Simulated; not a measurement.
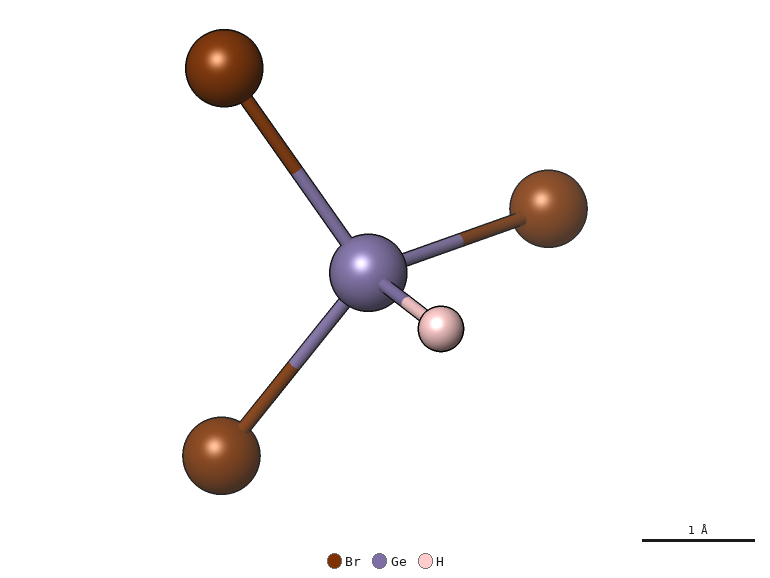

Starting geometry of the run.

The calculation was set up as follows.

```yaml
crystal:
  periodic: [false, false, false]
  atoms:
    - {symbol: Br, position_ang: [-0.892157, 0.304336, 2.012206]}
    - {symbol: Ge, position_ang: [-0.045982, 0.103717, -0.100894]}
    - {symbol: Br, position_ang: [2.234825, 0.204452, -0.004352]}
    - {symbol: Br, position_ang: [-0.667890, -1.918101, -0.965206]}
    - {symbol: H, position_ang: [-0.578895, 1.231895, -0.983154]}
basis:
  gaussian: {orbitals: "6-31G*"}
hamiltonian: {xc: {name: r2SCAN}}
md: {timestep: 1 fs, n_steps: 30, ensemble: nve, temperature: 300, initial_velocities: maxwell_boltzmann, seed: 866}
```

Command:

```sh
dft run in.yaml --threads 4 --pin off --events-out ev --progress --plain --max-ram 10444MiB
```

Output (its end):

```
mean field -266642.70699577 eV, -9798.9387451762 hartree, gradient 2.2e-5 eV, S^2 0.000000; 0 other end points of the search recorded, 0 dependent functions left out
the calculation of the forces begins
reference -266642.70700579 eV, -9798.9387455444 hartree; 69, 69 occupied and 73, 73 virtual orbitals, 1465 factors
md step    29: t =    29.00 fs  T =   202.0 K  F+E_penalty+E_count = -266642.70699577 eV  E_kin = 0.078340 eV  conserved = -266642.62865573 eV  (22 SCF iters)
these checks for a lower state are left out or cut short: starts, cluster_reference, orbital_swaps, neighbouring_geometries, increment
1465 factors; their error is unknown
mean field -266642.70454933 eV, -9798.9386552712 hartree, gradient 2.0e-5 eV, S^2 0.000000; 0 other end points of the search recorded, 0 dependent functions left out
the calculation of the forces begins
reference -266642.70455935 eV, -9798.9386556395 hartree; 69, 69 occupied and 73, 73 virtual orbitals, 1465 factors
1465 factors; their error is unknown
mean field -266642.70454933 eV, -9798.9386552712 hartree, gradient 2.0e-5 eV, S^2 0.000000; 1 other end points of the search recorded, 0 dependent functions left out
the calculation of the forces begins
reference -266642.70455935 eV, -9798.9386556395 hartree; 69, 69 occupied and 73, 73 virtual orbitals, 1465 factors
md step    30: t =    30.00 fs  T =   195.7 K  F+E_penalty+E_count = -266642.70454933 eV  E_kin = 0.075897 eV  conserved = -266642.62865258 eV  (26 SCF iters)
Total energy: -266642.70455935 eV, -9798.9386556395 hartree
Atom 0 at    -0.966303     0.254904     2.020318 Å, force     0.346414     0.151402    -0.456026 eV/Å
Atom 1 at    -0.012716     0.147388    -0.126590 Å, force    -0.287813    -0.178289     0.743918 eV/Å
Atom 2 at     2.286215     0.193687    -0.049046 Å, force    -0.098681     0.101256     0.027069 eV/Å
Atom 3 at    -0.675218    -1.898101    -0.905274 Å, force    -0.021505    -0.172143    -0.247691 eV/Å
Atom 4 at    -0.591062     1.271680    -0.982652 Å, force     0.061586     0.097773    -0.067269 eV/Å
Dipole moment:    -0.035302     0.226383    -0.229303 e Å
```

Self-consistency was reached.

Run time: the calculation behind this (5 atoms in its input) needed 94 s on 4 threads of Arm Neoverse V2. The host was shared with other jobs. The program was a development build.
